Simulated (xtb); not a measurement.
## Run report: C2H8PSi, molecular dynamics (part 1 of 2)

- system: C2H8PSi, multiplicity 2
- method: GFN1-xTB, GBSA solvent ch2cl2 (xtb 6.7.1)

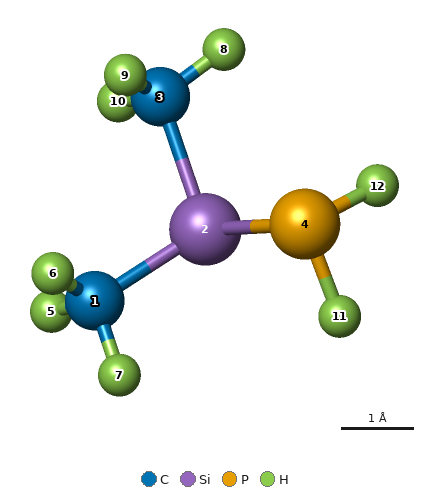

The structure as given in the input (ball-and-stick view, seen at a tilt; atoms are numbered from 1 in the order of the input). Bond lengths as drawn: C–H 0.97 to 1.15 Å, C–Si 1.89 to 1.99 Å, H–P 1.33 to 1.40 Å and P–Si 2.26 Å.

## The input (struc.tmol)
```
$coord
     -0.912393788040      3.066430236538     -0.828438925501  c
      0.211006819076     -0.311398519446     -1.023020245101  si
      2.799583900206     -0.652983524008      1.677884046603  c
     -2.899319865612     -3.066439685169     -0.045924124281  p
      0.548052701486      4.387993194260     -1.574262804285  h
     -1.443140377676      3.642150418215      0.914829645014  h
     -2.632760767650      3.243465449072     -2.147996883804  h
      3.504434737156     -2.665857430997      1.706819533023  h
      2.066116940551     -0.191431146151      3.300174240346  h
      4.323241728600      0.562913507730      1.058915592839  h
     -4.132832924283     -2.846449108097     -2.370075608244  h
     -1.652202668569     -5.121033075812     -0.776618855711  h
$end
```

## File input.inp
```
$md
   temp=298.15
   time=0.2
   step=2
   dump=10
   hmass=2
   shake=0
$end
```

Run on 1 thread of Arm Neoverse V1, 24 GiB of memory available, shared host.

Run as:
```bash
xtb struc.tmol --input input.inp -u 1 --md --gbsa ch2cl2 bar1M --gfn 1 --parallel 1 | tee xtb.out
```

## The program's output
```
* xtb version 6.7.1
   ID    Z sym.   atoms
    1    6 c      1, 3
    2   14 si     2
    3   15 p      4
    4    1 h      5-12

           -------------------------------------------------
          |                Calculation Setup                |
           -------------------------------------------------

          program call               : xtb struc.tmol --input input.inp -u 1 --md --gbsa ch2cl2 bar1M --gfn 1 --parallel 1
          coordinate file            : struc.tmol
          omp threads                :                     1

           -------------------------------------------------
          |                 G F N 1 - x T B                 |
           -------------------------------------------------

      * Hamiltonian:
        H0-scaling (s, p, d)           1.850000    2.250000    2.000000
        zeta-weighting                 0.000000
      * Dispersion:
        s8                             2.400000
        a1                             0.630000
        a2                             5.000000
        s9                             0.000000
      * Repulsion:
        kExp                           1.500000
        rExp                           1.000000
      * Coulomb:
        alpha                          2.000000
        third order                    atomic
        anisotropic                    false
      * Halogen bond correction:
        rad-scale                      1.300000
        damping                        0.440000

      * Solvation model:               GBSA
        Solvent                        ch2cl2
        Parameter file                 internal GFN1-xTB/GBSA
        Dielectric constant                7.0000E+00
        Reference state                gsolv [1 bar gas/1 M solution]
        Free energy shift                  6.5771E-03 Eh       4.1272E+00 kcal/mol
        Temperature                        2.9815E+02 K
        Density                            1.3300E+00 kg/L
        Solvent mass                       8.4930E+01 g/mol
        Interaction kernel             Still
        Born radius scaling (c1)           1.4929E+00
        Born radii integrator          GBOBC
        Born offset                        6.4057E-02 a0       1.2105E-01 AA
        H-bond correction              false
        Ion screening                  false
        Surface tension                    1.0000E-05 Eh       1.5569E+01 dyn/cm
        Grid points                               230 per atom

          ...................................................
          :                      SETUP                      :
          :.................................................:
          :  # basis functions                  44          :
          :  # atomic orbitals                  42          :
          :  # shells                           26          :
          :  # electrons                        25          :
          :  # halogen bonds                     0          :
          :  max. iterations                   250          :
          :  Hamiltonian                  GFN1-xTB          :
          :  restarted?                      false          :
          :  GBSA solvation                   true          :
          :  PC potential                    false          :
          :  electronic temp.          300.0000000     K    :
          :  accuracy                    1.0000000          :
          :  -> integral cutoff          0.2500000E+02      :
          :  -> integral neglect         0.1000000E-07      :
          :  -> SCF convergence          0.1000000E-05 Eh   :
          :  -> wf. convergence          0.2000000E-04 e    :
          :  Broyden damping             0.4000000          :
          :  net charge                          0          :
          :  unpaired electrons                  1          :
          ...................................................

 iter      E             dE          RMSdq      gap      omega  full diag
   1    -13.0547705 -0.130548E+02  0.678E+00    3.39       0.0  T
   2    -13.0792161 -0.244457E-01  0.432E+00    2.80       1.0  T
   3    -13.0087448  0.704714E-01  0.264E+00    3.32       1.0  T
   4    -13.1121219 -0.103377E+00  0.215E-01    3.33       1.0  T
   5    -13.1123120 -0.190072E-03  0.384E-02    3.34       1.0  T
   6    -13.1123299 -0.179676E-04  0.126E-02    3.34       2.3  T
   7    -13.1123306 -0.610824E-06  0.412E-03    3.34       7.0  T
   8    -13.1123306 -0.873701E-07  0.161E-03    3.34      18.0  T
   9    -13.1123307 -0.220298E-07  0.222E-04    3.34     130.0  T
  10    -13.1123307 -0.411461E-09  0.429E-05    3.34     672.3  T
  11    -13.1123307 -0.149853E-10  0.891E-06    3.34    3241.0  T

   *** convergence criteria satisfied after 11 iterations ***

         #    Occupation            Energy/Eh            Energy/eV
      -------------------------------------------------------------
         1        2.0000           -0.7285208             -19.8241
       ...           ...                  ...                  ...
         7        2.0000           -0.5052442             -13.7484
         8        2.0000           -0.5006377             -13.6230
         9        2.0000           -0.4894813             -13.3195
        10        2.0000           -0.4539784             -12.3534
        11        2.0000           -0.4221844             -11.4882
        12        2.0000           -0.3982401             -10.8367
        13        1.0000           -0.3101953              -8.4408 (HOMO)
        14                         -0.1873127              -5.0970 (LUMO)
        15                         -0.1726643              -4.6984
        16                         -0.1606933              -4.3727
        17                         -0.1367868              -3.7222
        18                         -0.1165825              -3.1724
       ...                                ...                  ...
        42                          1.3951235              37.9632
      -------------------------------------------------------------
                  HL-Gap            0.1228825 Eh            3.3438 eV
             Fermi-level           -0.3014858 Eh           -8.2038 eV

 SCC (total)                   0 d,  0 h,  0 min,  0.010 sec
 SCC setup                      ...        0 min,  0.000 sec (  2.391%)
 Dispersion                     ...        0 min,  0.000 sec (  0.250%)
 classical contributions        ...        0 min,  0.000 sec (  0.090%)
 integral evaluation            ...        0 min,  0.002 sec ( 22.115%)
 iterations                     ...        0 min,  0.003 sec ( 34.123%)
 molecular gradient             ...        0 min,  0.004 sec ( 39.725%)
 printout                       ...        0 min,  0.000 sec (  1.158%)

         :::::::::::::::::::::::::::::::::::::::::::::::::::::
         ::                     SUMMARY                     ::
         :::::::::::::::::::::::::::::::::::::::::::::::::::::
         :: total energy             -12.941020762301 Eh    ::
         :: w/o Gsasa/hb/shift       -12.937098668940 Eh    ::
         :: gradient norm              0.201824651451 Eh/a0 ::
         :: HOMO-LUMO gap              3.343804106859 eV    ::
         ::.................................................::
         :: SCC energy               -13.112330663633 Eh    ::
         :: -> electrostatic           0.002388639944 Eh    ::
         :: -> Gsolv                  -0.004786660842 Eh    ::
         ::    -> Gelec               -0.000864567482 Eh    ::
         ::    -> Gsasa               -0.010499216327 Eh    ::
         ::    -> Ghb                  0.000000000000 Eh    ::
         ::    -> Gshift               0.006577122966 Eh    ::
         :: repulsion energy           0.175901624427 Eh    ::
         :: dispersion energy         -0.004591723094 Eh    ::
         :: halogen bond corr.         0.000000000000 Eh    ::
         :: add. restraining           0.000000000000 Eh    ::
         :: total charge              -0.000000000000 e     ::
         :::::::::::::::::::::::::::::::::::::::::::::::::::::

           -------------------------------------------------
          |                Property Printout                |
           -------------------------------------------------

    * Orbital Energies and Occupations

         #    Occupation            Energy/Eh            Energy/eV
      -------------------------------------------------------------
         1        2.0000           -0.7285208             -19.8241
         2        2.0000           -0.6225835             -16.9414
         3        2.0000           -0.6065503             -16.5051
         4        2.0000           -0.5438780             -14.7997
         5        2.0000           -0.5125769             -13.9479
         6        2.0000           -0.5072768             -13.8037
         7        2.0000           -0.5052442             -13.7484
         8        2.0000           -0.5006377             -13.6230
         9        2.0000           -0.4894813             -13.3195
        10        2.0000           -0.4539784             -12.3534
        11        2.0000           -0.4221844             -11.4882
        12        2.0000           -0.3982401             -10.8367
        13        1.0000           -0.3101953              -8.4408 (HOMO)
        14                         -0.1873127              -5.0970 (LUMO)
        15                         -0.1726643              -4.6984
        16                         -0.1606933              -4.3727
        17                         -0.1367868              -3.7222
        18                         -0.1165825              -3.1724
        19                         -0.0990725              -2.6959
        20                         -0.0811220              -2.2074
        21                         -0.0749749              -2.0402
        22                         -0.0729405              -1.9848
        23                         -0.0537977              -1.4639
        24                         -0.0497077              -1.3526
       ...                                ...                  ...
        42                          1.3951235              37.9632
      -------------------------------------------------------------
                  HL-Gap            0.1228825 Eh            3.3438 eV
             Fermi-level           -0.3014858 Eh           -8.2038 eV

  Mulliken/CM5 charges         n(s)   n(p)   n(d)
     1     -0.18792 -0.29734   1.012  3.175  0.000
     2      0.12119  0.01098   1.461  1.867  0.550
     3     -0.21704 -0.34582   1.000  3.217  0.000
     4     -0.07034 -0.25310   1.738  3.257  0.076
     5      0.04344  0.09491   0.957  0.000  0.000
     6      0.05817  0.12340   0.942  0.000  0.000
     7      0.03780  0.08609   0.962  0.000  0.000
     8      0.03258  0.08171   0.967  0.000  0.000
     9      0.05710  0.12819   0.943  0.000  0.000
    10      0.04101  0.09675   0.959  0.000  0.000
    11      0.03344  0.12078   0.967  0.000  0.000
    12      0.05057  0.15345   0.949  0.000  0.000

Wiberg/Mayer (AO) data.
largest (>0.10) Wiberg bond orders for each atom

 ---------------------------------------------------------------------------
     #   Z sym  total        # sym  WBO       # sym  WBO       # sym  WBO
 ---------------------------------------------------------------------------
     1   6      3.951 --     2      1.050     6      0.946     5      0.940
                             7      0.935
     2  14      3.714 --     4      1.245     1      1.050     3      1.005
     3   6      3.945 --     2      1.005     9      0.954     8      0.950
                            10      0.947
     4  15      3.231 --     2      1.245    12      0.941    11      0.938
     5   1      1.008 --     1      0.940
     6   1      0.998 --     1      0.946
     7   1      1.006 --     1      0.935
     8   1      1.004 --     3      0.950
     9   1      0.999 --     3      0.954
    10   1      1.008 --     3      0.947
    11   1      1.007 --     4      0.938
    12   1      1.007 --     4      0.941
 ---------------------------------------------------------------------------

Topologies differ in total number of bonds
Writing topology from bond orders to xtbtopo.mol

 dipole moment from electron density (au)
     X       Y       Z
   0.0019   0.1046  -0.3011  total (Debye):    0.810

           -------------------------------------------------
          | TOTAL ENERGY              -12.941020762301 Eh   |
          | GRADIENT NORM               0.201824651451 Eh/α |
          | HOMO-LUMO GAP               3.343804106859 eV   |
           -------------------------------------------------
           -------------------------------------------------
          |               Molecular Dynamics                |
           -------------------------------------------------
 trajectories on xtb.trj or xtb.trj.<n>

 MD time /ps        :    0.20
 dt /fs             :    2.00
 SCC accuracy       :    2.00
 temperature /K     :  298.15
 max steps          :   100
 block length (av.) :  2500
 dumpstep(trj) /fs  :   10.00     5
 dumpstep(coords)/fs: 1000.00   500
 H atoms mass (amu) :     2
 # deg. of freedom  :    36
 SHAKE off
 Berendsen THERMOSTAT on
         time (ps)    <Epot>      Ekin   <T>   T     Etot
      0    0.00      0.00000   0.0510    0.    0.   -12.89003
 average properties
 Epot               :  -12.791881981216529
 Epot (accurate SCC):  -12.913143950976384
 Ekin               :   3.8628343836956423E-002
 Etot               :  -12.753253637379572
 T                  :   677.65987391604551
 normal exit of md()

------------------------------------------------------------------------
------------------------------------------------------------------------
 total:
 *  cpu-time:     0 d,  0 h,  0 min,  0.868 sec
 * ratio c/w:     1.000 speedup
 SCF:
 *  cpu-time:     0 d,  0 h,  0 min,  0.010 sec
 * ratio c/w:     1.000 speedup
 MD:
 *  cpu-time:     0 d,  0 h,  0 min,  0.852 sec
 * ratio c/w:     1.000 speedup
```

## Standard error
```
normal termination of xtb
```
